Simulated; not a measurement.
## The graphene monolayer under a gate

Aim: charge, voltage and capacitance of the graphene monolayer in a field-effect set-up.

Calculated with an electronic-structure code; plane-wave DFT, PBE-D3(BJ), built-in PAW.

## (1) The structure

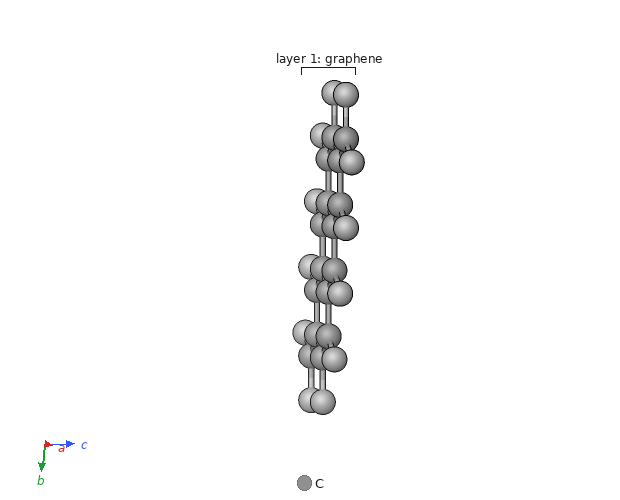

The cell as given, from the side, with the c axis across the page (carbon grey). 2×4×1 cells are drawn. Some periodic images of atoms are drawn too.

The cell holds 2 atoms: 2 C. Its edges and angles: a = 2.467 Å, b = 2.467 Å, c = 31.000 Å, α = 90.0°, β = 90.0°, γ = 120.0°. Vacuum lies along c.

## (2) Relaxation

The starting cell is a guess, so the in-plane lattice and the atoms are relaxed first, with the slab cut off from its images along the normal.

input.yaml reads:

```yaml
crystal:
  lattice:
    - [2.467, 0.0, 0.0]
    - [-1.2335, 2.1364846711, 0.0]
    - [0.0, 0.0, 31.0]
  atoms:
    - { symbol: C, position: [0.6666666667, 0.3333333333, 0.5] }
    - { symbol: C, position: [0.3333333333, 0.6666666667, 0.5] }
  periodic: [true, true, false]
kpoints:
  mp_grid: { grid: [18, 18, 1] }
hamiltonian:
  xc: pbe
  dispersion: d3bj
scf:
  occupations: { method: fermi_dirac, width: 0.05 }
  convergence: { dr2_threshold: 1.0e-09 }
relax:
  f_tol: 0.004
  max_steps: 90
  cell: {}
output:
  write_potential: true
  write_density: true
  volumetric_format: npy
```

On the command line:

```console
$ dft run input.yaml --threads 4 --pin off --max-ram 8192MiB --backend cpu --events-out ev --progress --plain --runs-dir out
```

Numbers of over 12 decimals in the logs are rounded to 6 here.

Output:

```text
Warning: relax.cell: scf.convergence.dr2_threshold = 1e-9 eV is looser than the 2e-10 eV advised for a relaxation that steers and ends on the stress (1e-10 eV for each atom of the cell: 2). What an SCF threshold leaves in a stress goes as its square root, and in the free energy as the threshold itself, and one threshold admits the most on a small cell: [figures from the program's tests cut] Set scf.convergence.dr2_threshold to 2e-10 eV or tighter. The threshold is an SCF's pass mark: one that does not reach it within its budget of iterations ends unconverged, or closes short of it on a stop that the run arms, and scf.convergence.dr2_threshold's page says what that costs each kind of run
Engine: dft, aarch64-unknown-linux-gnu
Pseudopotentials: kind: paw
Pseudopotential: C, paw, valence charge 4, recommended cutoff 420 eV (normal), C.paw
Functional definition: PBE
  parameter kappa = 0.804
  parameter beta = 0.066725
  exchange = pbe_x(kappa = kappa, mu = beta*pi^2/3)
  correlation = pbe_c(beta = beta)
Crystal: 2 atoms, lattice volume = 163.392 Å³
Basis set: ecut = 420 eV, 3073 PW (Γ), exchange–correlation on 36×36×432 points (8 copies of the dense FFT grid, shifted against one another)
Bands: 8, of which v1, the nominal top of the filled ones, is band 4 counted from 1 (3 counted from 0)
Symmetry: 24 space group operations
Space group: P6/mmm (ITA 191), of the structure as read, at distance tolerance 5.5e-5 Å
k-points: 37 of 324
Non-local potential: C, projectors of the file, l = 0: 2, l = 1: 2, l = 2: 1
PAW form: soft (Blöchl's): semilocal exchange-correlation on the pseudo side does not see the compensation charge
PAW one-centre angular grid: C, 110 points (default); XC on 64 Gauss nodes
Initial density: superposition of atomic densities (neutral atoms: chi_scale 0, normalization atom), corrected by the library's trained network
Initial wavefunctions: pseudopotential atomic-orbital guess
Functional: x = pbe(κ = 0.804, μ = 0.219515), c = pbe(β = 0.066725)
SCF iter   1: F=—  HF=-502.061256 eV  |F-HF|=—  |Δ(HF+E_count)|=         —  Δρ=1.39e-3  dr2=2.74e-3  ethr=1.77e-3  ⟨swp⟩=8.3  Hψ=2943  notcnv=0
preconditioner: auto → LDOS  [metal: Δε(μ)=0.000 eV  Ē_g=16.196 eV  σ=0.050 eV  W_gap=0.00  n_scr=16 (ndim 8)  ℏωp=8.2 eV  f_vac=0.847  D(μ)=0.12/eV (n_scr^D=2)  β→1.0]
SCF iter   2: F=—  HF=-502.061244 eV  |F-HF|=—  |Δ(HF+E_count)|=   1.18e-5  Δρ=3.41e-4  dr2=2.39e-4  ethr=3.43e-5  ⟨swp⟩=4.7  Hψ=1175  notcnv=0
SCF iter   3: F=—  HF=-502.061168 eV  |F-HF|=—  |Δ(HF+E_count)|=   7.62e-5  Δρ=5.57e-5  dr2=2.95e-6  ethr=2.98e-6  ⟨swp⟩=2.8  Hψ=686  notcnv=0
SCF iter   4: F=—  HF=-502.061204 eV  |F-HF|=—  |Δ(HF+E_count)|=   3.59e-5  Δρ=5.02e-6  dr2=3.62e-8  ethr=3.69e-8  ⟨swp⟩=3.4  Hψ=730  notcnv=0
SCF iter   5: F=—  HF=-502.061212 eV  |F-HF|=—  |Δ(HF+E_count)|=   8.91e-6  Δρ=1.03e-6  dr2=1.60e-9  ethr=4.53e-10  ⟨swp⟩=3.2  Hψ=526  notcnv=0
SCF iter   6: F=-502.061212 eV  HF=-502.061212 eV  |F-HF|=3.41e-12  |Δ(HF+E_count)|=   2.74e-9  Δρ=4.50e-8  dr2=7.07e-12  ethr=1.25e-11  ⟨swp⟩=10.2  Hψ=1714  notcnv=0
SCF 1 converged in 6 iterations: F = -502.061212 eV  dr2 = 7.07e-12
  greatest PAW one-centre occupation: 0.672 electrons in one spin orbital (limit 2), on the C atom at site 1 (counted from 0), in its partial waves of l = 0
relax step   1: F+E_penalty+E_count = -502.06121244 eV  Δ(F+E_penalty+E_count) = +0.000e0 eV  max|allowed force component| = 5.366e-16 eV/Å  Δτ_max = 0.0000 Å  P = -0.220 N/m  Ω = 163.392 Å³  fix = [c, alpha, beta]  reactions: c -0.000 N/m  (6 SCF iters, accepted)
Crystal: 2 atoms, lattice volume = 163.287 Å³
Initial density: handed on by an earlier stage of this run
Initial wavefunctions: those handed on with the density
iter 1 solved again at ethr=1.09e-7 eV; its pass at ethr=3.10e-3 eV (dr2=8.75e-6 eV) is discarded
SCF iter   1: F=—  HF=-502.061258 eV  |F-HF|=—  |Δ(HF+E_count)|=         —  Δρ=6.91e-5  dr2=8.69e-6  ethr=1.09e-7  ⟨swp⟩=2.7  Hψ=2150  notcnv=0
preconditioner: auto → LDOS  [metal: Δε(μ)=0.000 eV  Ē_g=16.154 eV  σ=0.050 eV  W_gap=0.00  n_scr=16 (ndim 8)  ℏωp=8.2 eV  f_vac=0.858  D(μ)=0.12/eV (n_scr^D=2)  β→1.0]
SCF iter   2: F=—  HF=-502.061273 eV  |F-HF|=—  |Δ(HF+E_count)|=   1.50e-5  Δρ=2.72e-5  dr2=1.28e-6  ethr=1.09e-7  ⟨swp⟩=2.1  Hψ=552  notcnv=0
SCF iter   3: F=—  HF=-502.061281 eV  |F-HF|=—  |Δ(HF+E_count)|=   7.45e-6  Δρ=1.23e-6  dr2=2.10e-9  ethr=1.61e-8  ⟨swp⟩=3.0  Hψ=548  notcnv=0
SCF iter   4: F=-502.061281 eV  HF=-502.061281 eV  |F-HF|=2.78e-10  |Δ(HF+E_count)|=   5.65e-8  Δρ=1.73e-7  dr2=7.34e-11  ethr=1.25e-11  ⟨swp⟩=9.9  Hψ=1686  notcnv=0
SCF 2 converged in 4 iterations: F = -502.061281 eV  dr2 = 7.34e-11
relax step   2: F+E_penalty+E_count = -502.06128056 eV  Δ(F+E_penalty+E_count) = -6.813e-5 eV  max|allowed force component| = 3.701e-16 eV/Å  Δτ_max = 0.0000 Å  P = -0.081 N/m  Ω = 163.287 Å³  energy of the carried Pulay correction = +3.638e-5 eV  fix = [c, alpha, beta]  reactions: c -0.000 N/m  (4 SCF iters, accepted)
Crystal: 2 atoms, lattice volume = 163.226 Å³
iter 1 solved again at ethr=3.70e-8 eV; its pass at ethr=3.10e-3 eV (dr2=2.96e-6 eV) is discarded
SCF iter   1: F=—  HF=-502.061282 eV  |F-HF|=—  |Δ(HF+E_count)|=         —  Δρ=4.03e-5  dr2=2.94e-6  ethr=3.70e-8  ⟨swp⟩=2.6  Hψ=2154  notcnv=0
preconditioner: auto → LDOS  [metal: Δε(μ)=0.000 eV  Ē_g=16.155 eV  σ=0.050 eV  W_gap=0.00  n_scr=16 (ndim 8)  ℏωp=8.2 eV  f_vac=0.858  D(μ)=0.12/eV (n_scr^D=2)  β→1.0]
SCF iter   2: F=—  HF=-502.061298 eV  |F-HF|=—  |Δ(HF+E_count)|=   1.60e-5  Δρ=1.58e-5  dr2=4.33e-7  ethr=3.68e-8  ⟨swp⟩=2.1  Hψ=495  notcnv=0
SCF iter   3: F=—  HF=-502.061307 eV  |F-HF|=—  |Δ(HF+E_count)|=   9.17e-6  Δρ=6.36e-7  dr2=5.20e-10  ethr=1.25e-11  ⟨swp⟩=9.6  Hψ=2163  notcnv=0
SCF iter   4: F=-502.061307 eV  HF=-502.061307 eV  |F-HF|=6.17e-11  |Δ(HF+E_count)|=   3.22e-8  Δρ=4.18e-8  dr2=1.09e-12  ethr=6.50e-12  ⟨swp⟩=6.7  Hψ=1665  notcnv=0
SCF 3 converged in 4 iterations: F = -502.061307 eV  dr2 = 1.09e-12
relax step   3: F+E_penalty+E_count = -502.06130679 eV  Δ(F+E_penalty+E_count) = -2.623e-5 eV  max|allowed force component| = 6.106e-16 eV/Å  Δτ_max = 0.0000 Å  P = +0.000 N/m  Ω = 163.226 Å³  energy of the carried Pulay correction = +5.762e-5 eV  fix = [c, alpha, beta]  reactions: c +0.000 N/m  (4 SCF iters, accepted)
Initial wavefunctions: pseudopotential atomic-orbital guess (no wavefunctions were taken with the density)
iter 1 solved again at ethr=2.62e-7 eV; its pass at ethr=3.10e-3 eV (dr2=2.09e-5 eV) is discarded
SCF iter   1: F=—  HF=-502.061224 eV  |F-HF|=—  |Δ(HF+E_count)|=         —  Δρ=2.12e-6  dr2=8.78e-10  ethr=2.62e-7  ⟨swp⟩=5.0  Hψ=4264  notcnv=0
eigensolver tolerance schedule: the retry pair's looser diagonalisation over-reported the residual by 23827.22 of it (diagonalisation noise at an unbounded share of the residual, at the tolerance the schedule requests for it); recorded, not acted on — ethr = c·dr2/N_el stays at c = 1.0e-1
preconditioner: auto → LDOS  [metal: Δε(μ)=0.000 eV  Ē_g=16.152 eV  σ=0.050 eV  W_gap=0.00  n_scr=16 (ndim 8)  ℏωp=8.2 eV  f_vac=0.858  D(μ)=0.12/eV (n_scr^D=2)  β→1.0]
SCF iter   2: F=—  HF=-502.061251 eV  |F-HF|=—  |Δ(HF+E_count)|=   2.75e-5  Δρ=2.75e-7  dr2=2.67e-11  ethr=1.10e-11  ⟨swp⟩=17.7  Hψ=2883  notcnv=0
SCF iter   3: F=-502.061251 eV  HF=-502.061251 eV  |F-HF|=9.55e-12  |Δ(HF+E_count)|=  1.51e-10  Δρ=1.77e-8  dr2=2.76e-13  ethr=1.00e-12  ⟨swp⟩=5.4  Hψ=1484  notcnv=0
SCF 4 converged in 3 iterations: F = -502.061251 eV  dr2 = 2.76e-13
relax step   4: F+E_penalty+E_count = -502.06125127 eV  Δ(F+E_penalty+E_count) = +5.552e-5 eV  max|allowed force component| = 3.886e-16 eV/Å  Δτ_max = 0.0000 Å  P = -0.002 N/m  Ω = 163.226 Å³  fix = [c, alpha, beta]  reactions: c -0.000 N/m  stress off target by 1.97e-3 N/m on what of the cell is left free  SCF on the basis re-selected at this cell (its energy is not comparable with the rows above)  (3 SCF iters)
basis re-selected at this cell: Δ(F+E_penalty+E_count) = +5.552e-5 eV, ΔP = -0.002 N/m vs the last step (what re-selecting the basis moved, of the pressure what is left beyond the Pulay correction that the steps carried, after the strain that the cell walked since its last selection, with what the two solves' SCF thresholds leave and, on support functions, any second-order correction that the steps lacked; it is no m [...]
WARN: The output density's exchange-correlation potential varies sharply where the density is thin. Do not read a vacuum level from v_tot or v_xc, or from such a field of the output density. On a cell that repeats whose density bears no net charge and no dipole along the vacuum's axis use v_es (v_loc + v_h of the components); under efield.dipole_correction with no amplitude use v_es + v_field, which holds any externa [...]
SCF converged after 3 iterations
Free energy (F): -502.061251 eV
Harris-Foulkes:  -502.061251 eV  (|F-HF|=9.55e-12)
Internal energy: -502.060396 eV  (E = F + TS)
E sigma→0 (E₀):  -502.060823 eV
Entropy (-TS):   -0.000856 eV (-0.428 meV/atom)
Fermi energy:    -4.243916 eV
--- Per-component energies (eV) ---
  E_band       = -107.160836
  E_kinetic    = 181.656123
  E_local      = -8123.254753  (includes V_loc(G=0)·N_el)
  E_nonlocal   = 54.581574
  E_hartree    = 3956.103786
  E_xc         = -95.927990
  E_vxc        = -118.750626  (∫ρ·V_xc dr)
  E_paw        = -198.682718  (= ΣΔE_a)
  E_vpaw       = -13.600758  (= ΣTr[D̂ρ^β])
  E_aug_tail   = 0.000015  (compensation charges beyond the density's cutoff)
  E_ewald      = 3723.640691
  E_disp       = -0.177123  (pairwise vdW)
  E_smearing   = -0.000856  (= −TS)
  E_closure    = -0.000000  (closes the sum)
  Σ components = -502.061251   (vs F -502.061251, Δ=0.00e0)
--- Forces (eV/Å), atoms counted from 1 ---
  atom   1  C      0.00000000     0.00000000     0.00000000
  atom   2  C      0.00000000    -0.00000000    -0.00000000
  max |Σ_I F_I| component: 7.40e-17 eV/Å
--- 2D stress c σ (N/m, compression-positive) ---
       -0.001975      -0.000000       0.000000
        0.000000      -0.001975       0.000000
        0.000000       0.000000      -0.000000
  P = ½ c Tr σ = -0.0020 N/m
--- Band table (eV; the first three rows and the last of 37) ---
  k-point 0: bands = ["-23.7692", "-11.8670", "-7.2922", "-7.2922", "-0.9840", "-0.2225", "0.2189", "0.3386"]
  k-point 1: bands = ["-23.6964", "-11.7797", "-7.5903", "-7.4488", "-0.8850", "-0.1220", "0.3205", "0.4399"]
  k-point 2: bands = ["-23.4781", "-11.5190", "-8.4087", "-7.8650", "-0.5881", "0.1793", "0.6252", "0.7438"]
  k-point 36: bands = ["-16.8508", "-16.8508", "-14.8154", "-4.2439", "-4.2439", "6.3709", "8.6300", "8.6300"]
  the weakly bound empty levels are not read free of the cell's end (no_gap_told)
--- Relaxed structure (3 steps of the walk, 3 accepted, 1 SCFs on fresh bases) ---
  F+E_penalty+E_count = -502.06125127 eV   max|allowed force component| = 3.886e-16 eV/Å   (the final SCF, on the basis selected at the relaxed cell)
  cell:  # Å, volume = 163.2259 Å³
    - [2.465746, 0, 0]
    - [-1.232873, 2.135399, 0]
    - [0, 0, 31.0]
  atoms:
    - { symbol: C, position: [0.666667, 0.333333, 0.5] }
    - { symbol: C, position: [0.333333, 0.666667, 0.5] }
```

It took 3.2 s on 4 threads of Arm Neoverse V2, shared host; peak memory 0.42 GiB.

Little changed from the start: no atom moved by 0.005 Å and no cell edge by 0.1 %.

This step gave:

```yaml
energy_at_zero_smearing: -502.0608 eV
```

The lattice constant a goes from 2.467 to 2.466 Å.

(Continued in part 2 of 3.)

[Logs are printed without paths, hosts, clocks, repeated set-up lines and the standing remarks that a program may print on its own settings, such as how far it seeks lower states.]

[Hosts, paths, dates, database ids (printed as entryN), source tags and the programs' standing remarks are cut or masked in the printed files.]

[Maps of the electrostatic potential energy from the program leave out the sawtooth potential of an applied field or a dipole correction, so their vacuum need not be flat; planar profiles and work functions include it.]
